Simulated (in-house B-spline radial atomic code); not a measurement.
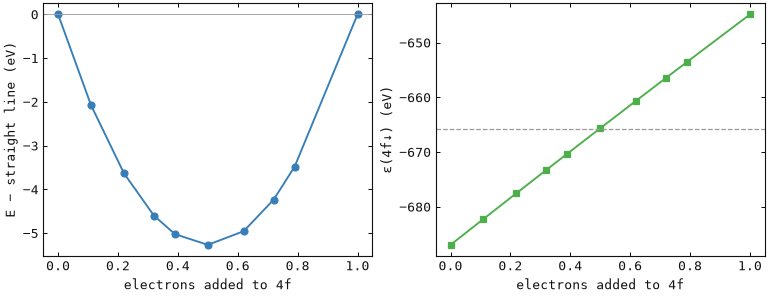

Method: scalar-relativistic (spin-free one-electron X2C) TPSSh, spin-polarised, spherical fractional occupations, Fermi nucleus, basis-set limit; computed with an in-house B-spline radial code. The occupation of the 4f shell is varied from Md⁵⁺ ([Xe] 4f13 5d10 5f11 6s2 6p6 (high spin)) to Md⁴⁺ ([Rn] 5f11 (high spin)), with spherical fractional occupations. The plot shows the total energy less the straight line between the end points, and the eigenvalue of 4f↓ (the dashed line is minus the energy to take the whole electron out).

> What does the shape say about the method?

The curve is convex (below the straight line), with the largest deviation among the points computed, −5.27 eV, at 0.5. The end points differ by 665.7 eV, the energy to take the electron out. The eigenvalue, which is the slope of the energy (Janak's theorem), moves from −686.9 eV at 0 to −644.8 eV at 1; for a straight line it would stay constant, and a parabola would sag by an eighth of this change, scaled to a whole electron, 5.26 eV. Convexity is the mark of the delocalisation error, which puts fractional charges too low; for p, d and f shells the spherical spreading of the fraction adds to it. The shell lies under occupied ones, so the straight line is a guide here rather than an exact condition. Exact exchange at spherical fractional occupations leaves self-interaction in partly filled shells, which adds to the curvature.

Timing: 10 timed runs behind this needed 0.36 to 0.68 s of wall time each (median 0.4 s), on one thread (processor not recorded).
